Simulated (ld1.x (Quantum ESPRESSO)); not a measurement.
# P: generating and testing an RRKJ potential

Task: generate the file, and judge it by its errors in other configurations, its logarithmic derivatives, its ghosts and its cutoff.

The numbers are computed with ld1.x (Quantum ESPRESSO) 7.5 (LDA (PW92), scalar-relativistic, spin-unpolarised reference atom).

## (1) The atom and the settings

The settings as typed:

```
element                 : phosphorus (P, Z = 15)
type                    : norm-conserving RRKJ (Kleinman–Bylander form)
frozen core             : [Ne]
valence charge          : 5
reference configuration : 3s2 3p3
partial waves           : 3p (bound): rc 2.05 bohr; 3d channel at -0.2 Ry: rc 2.15 bohr; 3s (bound): rc 1.10 bohr
local potential         : the s channel
core correction         : Bessel-smoothed model core inside 1.05 bohr
```

An earlier all-electron run gives the scale for the radii.

All-electron outer shells of the reference configuration (LDA (PW92), scalar-relativistic, ld1.x):

```json
{"shell": "2s", "level (eV)": "-173.15", "outermost node (bohr)": "0.14", "outermost maximum (bohr)": "0.42"}
{"shell": "2p", "level (eV)": "-124.52", "outermost node (bohr)": "–", "outermost maximum (bohr)": "0.35"}
{"shell": "3s", "level (eV)": "-14.02", "outermost node (bohr)": "0.66", "outermost maximum (bohr)": "1.56"}
{"shell": "3p", "level (eV)": "-5.60", "outermost node (bohr)": "0.64", "outermost maximum (bohr)": "1.83"}
```

## (2) Generation

The input, P.in:

```
 &input
   title='P', zed=15., rel=1, dft='PW', iswitch=3,
   config='[Ne] 3s2 3p3 3d-2',
   nld=3, rlderiv=2.35, eminld=-3.0, emaxld=5.0, deld=0.02
 /
 &inputp
   pseudotype=2, tm=.false., rho0=0.001, lloc=0,
   nlcc=.true., new_core_ps=.true., rcore=1.05,
   file_pseudopw='P.UPF', file_wfcaegen='ae.wfc', file_wfcncgen='nc.wfc', file_beta='beta', file_chi='chi'
 /
3
3P  2  1   3.00   0.00  2.05  2.05  0.0
3D  3  2  -2.00  -0.20  2.15  2.15  0.0
3S  1  0   2.00   0.00  1.10  1.10  0.0
 &test
   configts(1)='3s2 3p3'
 /
```

On the command line:

```sh
$ ld1.x < P.in > P.out
```

What the program wrote to P.out (without the banner and most projector matrices):

```text
     Program LD1 v.7.5
     --------------------------- All-electron run ----------------------------

     P
     scalar relativistic calculation

     atomic number is 15.00
     dft =PW   lsd =0 sic =0 latt =0  beta=0.20 tr2=1.0E-14
     Exchange-correlation= PW
                           (   1   4   0   0   0   0   0)
     mesh =1147 r(mesh) = 101.18493 a.u. xmin = -7.00 dx = 0.01250
     1 Ry =  13.60569312 eV, c = 137.03599908

     n l     nl                  e(Ry)          e(Ha)          e(eV)
     1 0     1S 1( 2.00)      -152.5876       -76.2938     -2076.0607
     2 0     2S 1( 2.00)       -12.7261        -6.3630      -173.1468
     2 1     2P 1( 6.00)        -9.1519        -4.5759      -124.5176
     3 0     3S 1( 2.00)        -1.0302        -0.5151       -14.0165
     3 1     3P 1( 3.00)        -0.4114        -0.2057        -5.5968

     final scf error:  8.3E-15 reached in  25 iterations

     Etot =    -681.576847 Ry,    -340.788423 Ha,   -9273.325416 eV

     Ekin =     683.091813 Ry,     341.545906 Ha,    9293.937579 eV
     Encl =   -1627.778951 Ry,    -813.889475 Ha,  -22147.060873 eV
     Eh   =     306.790082 Ry,     153.395041 Ha,    4174.091708 eV
     Exc  =     -43.679791 Ry,     -21.839895 Ha,    -594.293830 eV

     normalization and overlap integrals

     s(1S/1S) =  1.000000  <r> =   0.1039  <r2> =    0.0145  r(max) =   0.0675
     s(2S/2S) =  1.000000  <r> =   0.5220  <r2> =    0.3251  r(max) =   0.4187
     s(2P/2P) =  1.000000  <r> =   0.4863  <r2> =    0.2972  r(max) =   0.3515
     s(3S/3S) =  1.000000  <r> =   1.8933  <r2> =    4.1834  r(max) =   1.5557
     s(3P/3P) =  1.000000  <r> =   2.3727  <r2> =    6.7914  r(max) =   1.8302

     ------------------------ End of All-electron run ------------------------

     --------------------- Generating NC pseudopotential ---------------------

      Generating local pot.: lloc=0, matching radius rcloc =   1.1000

      Computing core charge for nlcc:

       r > 1.06 : true rho core
      Core charge pseudized with two Bessel functions
      Integrated core pseudo-charge :   3.85

      Wfc   3P  rcut= 2.048  Estimated cut-off energy=       41.68 Ry
      This function has    0 nodes for 0 < r <    2.048

      Wfc   3D  rcut= 2.153  Estimated cut-off energy=       48.27 Ry
      This function has    0 nodes for 0 < r <    2.153

     ------------------- End of pseudopotential generation -------------------

     [... the all-electron block is printed once more ...]


     Computing logarithmic derivative in   2.33548
     Computing logarithmic derivative in   2.33548
     Computing the partial wave expansion
       no projector for channel:   0
     R is outside the sphere for l=    1 j= 0.00
     R is outside the sphere for l=    2 j= 0.00

     ---------------------- Testing the pseudopotential ----------------------

     P
     scalar relativistic calculation

     atomic number is 15.00   valence charge is  5.00
     dft =PW   lsd =0 sic =0 latt =0  beta=0.20 tr2=1.0E-14
     mesh =1147 r(mesh) = 101.18493 xmin = -7.00 dx = 0.01250

     n l     nl             e AE (Ry)        e PS (Ry)    De AE-PS (Ry)
     1 0     3S   1( 2.00)       -1.03020       -1.03018       -0.00001
     2 1     3P   1( 3.00)       -0.41135       -0.41136        0.00000

     eps = 8.7E-15  iter = 15

     Etot =    -681.576847 Ry,    -340.788423 Ha,   -9273.325416 eV
     Etotps =   -19.488701 Ry,      -9.744350 Ha,    -265.157285 eV

     Ekin =       4.773909 Ry,       2.386955 Ha,      64.952344 eV
     Encl =     -24.215464 Ry,     -12.107732 Ha,    -329.468167 eV
     Ehrt =      10.401260 Ry,       5.200630 Ha,     141.516355 eV
     Ecxc =      -9.908746 Ry,      -4.954373 Ha,    -134.815357 eV
     (Ecc =      -6.563980 Ry,      -3.281990 Ha,     -89.307496 eV)
     Epseu=      -0.539661 Ry,      -0.269830 Ha,      -7.342460 eV

     ---------------------- End of pseudopotential test ----------------------
```

It took 1.4 s on 1 thread of Neoverse-N1, shared host. This counts the later configuration tests of the new file too.

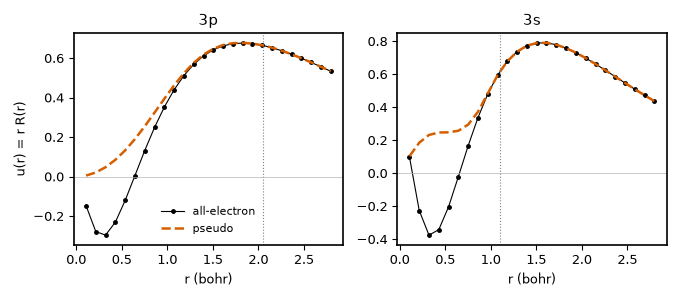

All-electron and pseudo partial waves (3p, 3s), with the matching radii dotted. The curves join 26 sampled radii.

## (3) Testing the new file in other configurations

The input, P.test.in:

```
 &input
   title='P', zed=15., rel=1, dft='PW', iswitch=2,
   config='[Ne] 3s2 3p3 3d-2'
 /
 &test
   file_pseudo='P.UPF', nconf=10,
   configts(1)='3s2 3p3',
   configts(2)='3s2 3p2',
   configts(3)='3s2 3p1',
   configts(4)='3s2 3p0',
   configts(5)='3s0 3p5',
   configts(6)='3s1 3p3',
   configts(7)='3s2 3p2.5',
   configts(8)='3s1 3p0',
   configts(9)='3s2 3p3', lsdts(9)=1,
   configts(10)='3s2 3p2', lsdts(10)=1
 /
```

On the command line:

```sh
$ ld1.x < P.test.in > P.test.out
```

P.test.out, the pseudopotential blocks:

```text
     ---------------------- Testing the pseudopotential ----------------------

     P
     scalar relativistic calculation

     atomic number is 15.00   valence charge is  5.00
     dft =PW   lsd =0 sic =0 latt =0  beta=0.20 tr2=1.0E-14
     mesh =1147 r(mesh) = 101.18493 xmin = -7.00 dx = 0.01250

     n l     nl             e AE (Ry)        e PS (Ry)    De AE-PS (Ry)
     1 0     3S   1( 2.00)       -1.03020       -1.03018       -0.00001
     2 1     3P   1( 3.00)       -0.41135       -0.41136        0.00000

     eps = 5.6E-15  iter = 14

     Etot =    -681.576847 Ry,    -340.788423 Ha,   -9273.325416 eV
     Etotps =   -19.488701 Ry,      -9.744351 Ha,    -265.157286 eV

     Ekin =       4.773909 Ry,       2.386955 Ha,      64.952342 eV
     Encl =     -24.215463 Ry,     -12.107732 Ha,    -329.468165 eV
     Ehrt =      10.401260 Ry,       5.200630 Ha,     141.516353 eV
     Ecxc =      -9.908746 Ry,      -4.954373 Ha,    -134.815356 eV
     (Ecc =      -6.563980 Ry,      -3.281990 Ha,     -89.307496 eV)
     Epseu=      -0.539661 Ry,      -0.269830 Ha,      -7.342460 eV

     ---------------------- End of pseudopotential test ----------------------

     ---------------------- Testing the pseudopotential ----------------------

     P
     [...]
     n l     nl             e AE (Ry)        e PS (Ry)    De AE-PS (Ry)
     1 0     3S   1( 2.00)       -1.71406       -1.71256       -0.00150
     2 1     3P   1( 2.00)       -1.05108       -1.04994       -0.00113

     eps = 3.9E-15  iter = 12

     Etot =    -680.855466 Ry,    -340.427733 Ha,   -9263.510532 eV
     Etotps =   -18.767707 Ry,      -9.383854 Ha,    -255.347668 eV
     dEtot_ae =       0.721381 Ry
     dEtot_ps =       0.720994 Ry,   Delta E=       0.000387 Ry

     [...]
     ---------------------- End of pseudopotential test ----------------------

     ---------------------- Testing the pseudopotential ----------------------

     P
     [...]
     n l     nl             e AE (Ry)        e PS (Ry)    De AE-PS (Ry)
     1 0     3S   1( 2.00)       -2.49986       -2.49490       -0.00496
     2 1     3P   1( 1.00)       -1.79267       -1.78811       -0.00456

     eps = 1.4E-15  iter =  9

     Etot =    -679.441064 Ry,    -339.720532 Ha,   -9244.266608 eV
     Etotps =   -17.355831 Ry,      -8.677916 Ha,    -236.138116 eV
     dEtot_ae =       2.135783 Ry
     dEtot_ps =       2.132870 Ry,   Delta E=       0.002913 Ry

     [...]
     ---------------------- End of pseudopotential test ----------------------

     ---------------------- Testing the pseudopotential ----------------------

     P
     [...]
     n l     nl             e AE (Ry)        e PS (Ry)    De AE-PS (Ry)
     1 0     3S   1( 2.00)       -3.36207       -3.35104       -0.01103  !
     2 1     3P   1( 0.00)       -2.61245       -2.60085       -0.01160  !

     eps = 8.9E-15  iter =  7

     Etot =    -677.244235 Ry,    -338.622117 Ha,   -9214.377230 eV
     Etotps =   -15.166606 Ry,      -7.583303 Ha,    -206.352191 eV
     dEtot_ae =       4.332612 Ry
     dEtot_ps =       4.322095 Ry,   Delta E=       0.010517 Ry

     [...]
     ---------------------- End of pseudopotential test ----------------------

     ---------------------- Testing the pseudopotential ----------------------

     P
     [...]
     n l     nl             e AE (Ry)        e PS (Ry)    De AE-PS (Ry)
     1 0     3S   1( 0.00)       -1.12962       -1.13258        0.00296
     2 1     3P   1( 5.00)       -0.48953       -0.48933       -0.00020

     eps = 9.4E-16  iter = 20

     Etot =    -680.317155 Ry,    -340.158577 Ha,   -9256.186435 eV
     Etotps =   -18.226166 Ry,      -9.113083 Ha,    -247.979619 eV
     dEtot_ae =       1.259692 Ry
     dEtot_ps =       1.262535 Ry,   Delta E=      -0.002843 Ry

     [...]
     ---------------------- End of pseudopotential test ----------------------

     ---------------------- Testing the pseudopotential ----------------------

     P
     [...]
     n l     nl             e AE (Ry)        e PS (Ry)    De AE-PS (Ry)
     1 0     3S   1( 1.00)       -1.76492       -1.76511        0.00018
     2 1     3P   1( 3.00)       -1.09417       -1.09300       -0.00117

     eps = 3.2E-15  iter =  9

     Etot =    -680.188563 Ry,    -340.094281 Ha,   -9254.436850 eV
     Etotps =   -18.100341 Ry,      -9.050171 Ha,    -246.267689 eV
     dEtot_ae =       1.388284 Ry
     dEtot_ps =       1.388360 Ry,   Delta E=      -0.000076 Ry

     [...]
     ---------------------- End of pseudopotential test ----------------------

     ---------------------- Testing the pseudopotential ----------------------

     P
     [...]
     n l     nl             e AE (Ry)        e PS (Ry)    De AE-PS (Ry)
     1 0     3S   1( 2.00)       -1.35723       -1.35668       -0.00055
     2 1     3P   1( 2.50)       -0.71655       -0.71619       -0.00036

     eps = 4.1E-15  iter = 16

     Etot =    -681.296222 Ry,    -340.648111 Ha,   -9269.507326 eV
     Etotps =   -19.208136 Ry,      -9.604068 Ha,    -261.340006 eV
     dEtot_ae =       0.280624 Ry
     dEtot_ps =       0.280565 Ry,   Delta E=       0.000060 Ry

     [...]
     ---------------------- End of pseudopotential test ----------------------

     ---------------------- Testing the pseudopotential ----------------------

     P
     [...]
     n l     nl             e AE (Ry)        e PS (Ry)    De AE-PS (Ry)
     1 0     3S   1( 1.00)       -4.31248       -4.30376       -0.00871  !
     2 1     3P   1( 0.00)       -3.52227       -3.50452       -0.01775  !

     eps = 4.1E-17  iter =  7

     Etot =    -673.408727 Ry,    -336.704363 Ha,   -9162.192481 eV
     Etotps =   -11.341876 Ry,      -5.670938 Ha,    -154.314084 eV
     dEtot_ae =       8.168120 Ry
     dEtot_ps =       8.146825 Ry,   Delta E=       0.021295 Ry

     [...]
     ---------------------- End of pseudopotential test ----------------------

     ---------------------- Testing the pseudopotential ----------------------

     P
     [...]
     n l     nl             e AE (Ry)        e PS (Ry)    De AE-PS (Ry)
     1 0     3S   1( 1.00)       -1.08546       -1.08562        0.00016
     2 1     3P   1( 3.00)       -0.46136       -0.46203        0.00067
     1 0     3S   2( 1.00)       -0.90636       -0.90438       -0.00198
     2 1     3P   2( 0.00)       -0.30256       -0.30044       -0.00212

     eps = 8.3E-15  iter = 15

     Etot =    -681.694537 Ry,    -340.847268 Ha,   -9274.926668 eV
     Etotps =   -19.608549 Ry,      -9.804275 Ha,    -266.787903 eV
     dEtot_ae =      -0.117690 Ry
     dEtot_ps =      -0.119848 Ry,   Delta E=       0.002158 Ry

     [...]
     ---------------------- End of pseudopotential test ----------------------

     ---------------------- Testing the pseudopotential ----------------------

     P
     [...]
     n l     nl             e AE (Ry)        e PS (Ry)    De AE-PS (Ry)
     1 0     3S   1( 1.00)       -1.76896       -1.76781       -0.00116
     2 1     3P   1( 2.00)       -1.10200       -1.10178       -0.00022
     1 0     3S   2( 1.00)       -1.62442       -1.62167       -0.00275
     2 1     3P   2( 0.00)       -0.96820       -0.96531       -0.00290

     eps = 7.6E-15  iter = 13

     Etot =    -680.921417 Ry,    -340.460709 Ha,   -9264.407847 eV
     Etotps =   -18.834999 Ry,      -9.417500 Ha,    -256.263222 eV
     dEtot_ae =       0.655429 Ry
     dEtot_ps =       0.653702 Ry,   Delta E=       0.001728 Ry

     [...]
     ---------------------- End of pseudopotential test ----------------------
```

The tests as a table, with energies relative to 3s2 3p3. Spin-polarised rows fill open shells by Hund's rule and count from the unpolarised reference.

```csv
valence configuration,charge,ΔE all-electron (eV),error AE − PS (meV)
3s2 3p2,+1,9.815,+5.3
3s2 3p1,+2,29.059,+40
3s2 3p0,+3,58.948,+143
3s0 3p5,0,17.139,-39
3s1 3p3,+1,18.889,-1.0
3s2 3p2.5,+0.5,3.818,+0.8
3s1 3p0,+4,111.133,+290
3s2 3p3 (spin-polarised),0,-1.601,+29
3s2 3p2 (spin-polarised),+1,8.918,+24
```

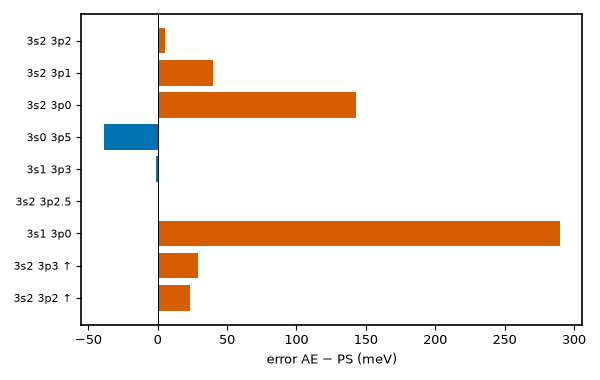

Error of the potential in each test configuration; ↑ marks spin-polarised tests.

## (4) Scattering by logarithmic derivatives

Taken from the files of the generation run. The phase is arctan(r·u′/u) with u = r·R, unwrapped, with energies in Ry. A pole is an energy at which the radial function vanishes at the test radius. The pseudo phase is shifted by a multiple of π to meet the all-electron one at the reference energy. Levels narrower than the energy grid can be missing from the poles. The last column is the largest difference on the grid between −1 and +1 Ry.

```tsv
channel	radius (bohr)	reference (Ry)	poles AE	poles PS	window around the reference with phases within 0.05 rad (Ry)	largest difference near zero (rad)
s	2.33	-1.03	0.08	0.05, 4.39	below 1.6	0.015
p	2.33	-0.41	1.07	1.04	below 2.9	0.004
d	2.33	-0.20	2.25	2.34	below 3.5	0.014
```

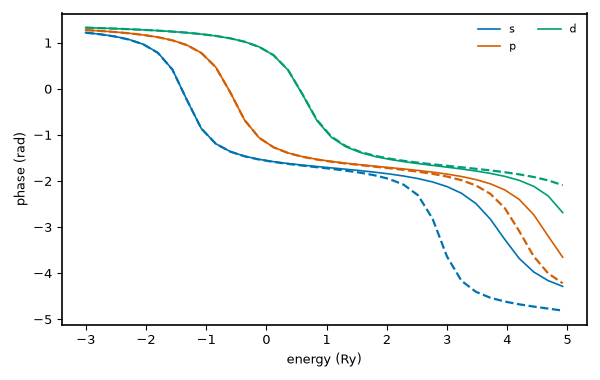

Phases by channel: all-electron solid, pseudo dashed.

## (5) Plane-wave convergence, by spherical Bessel functions

A separate test, outside the generator: the pseudo-atom's Hamiltonian at the reference potential is diagonalised in spherical Bessel functions j_l(qr) that vanish at 20 bohr, with q² up to the cutoff.

All-electron valence levels (Ry): 3p -0.4113, 3s -1.0302. The lowest levels of each channel (Ry) by cutoff; the last column sums, over occupied levels, occupation times the distance from the level at 400 Ry. A positive value at high cutoff is not a bound level.

```tsv
cutoff (Ry)	p #1	d #1	s #1	f #1	Σ f·Δε (mRy)
8	-0.4046	0.0656	-0.8587	0.1151	363.5
15	-0.4076	0.0653	-0.9180	0.1151	235.6
21	-0.4096	0.0651	-0.9210	0.1151	223.7
35	-0.4113	0.0651	-0.9572	0.1151	146.0
50	-0.4114	0.0651	-1.0122	0.1151	36.0
60	-0.4114	0.0651	-1.0240	0.1151	12.4
70	-0.4114	0.0651	-1.0270	0.1151	6.4
90	-0.4114	0.0651	-1.0274	0.1151	5.5
120	-0.4114	0.0651	-1.0291	0.1151	2.1
160	-0.4114	0.0651	-1.0294	0.1151	1.5
180	-0.4114	0.0651	-1.0297	0.1151	1.0
230	-0.4114	0.0651	-1.0299	0.1151	0.6
400	-0.4114	0.0651	-1.0301	0.1151	0.0
```

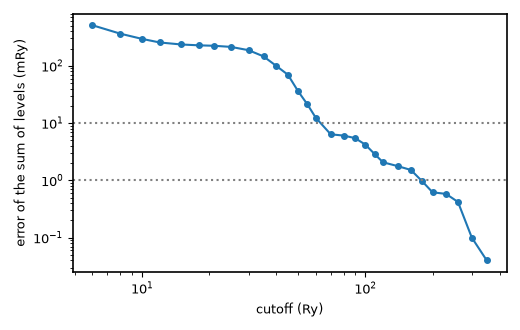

Occupation-weighted error of the valence levels against the cutoff; the dotted lines mark 10 and 1 mRy.

The sum stays within 10 mRy from 70 Ry and within 1 mRy from 180 Ry. The sum leaves out empty levels, which can need more. Ghost test: no level below the all-electron spectrum of its channel (p, d, s, f tested).

## (6) Results

```
                                                quantity                  value
               cutoffs for 10 and 1 mRy, occupied levels       70 Ry and 180 Ry
                                            bound ghosts             none found
         largest test error (AE − PS), unpolarised tests  +290 meV, for 3s1 3p0
largest phase difference near zero energy, channels read              0.015 rad
```

**Reading.** By total energies transferability is fair for so large an energy: the largest error is 290 meV on 111.1 eV, for 3s1 3p0. That test lies far up in energy; among those under 40 eV, nearer to bonding, the largest error is 40 meV. The potential is of middling hardness: the looser tolerance needs 70 Ry. The tighter tolerance needs 180 Ry, and converged work needs a cutoff nearer that. The slowest occupied level is 3s: taken alone it needs 140 Ry to come within 1 mRy, against 25 Ry for 3p. It is free of bound ghosts as far as tested. Near zero energy the phases of the channels with partial waves agree within 0.015 rad. All of this concerns the isolated atom, not yet a solid.
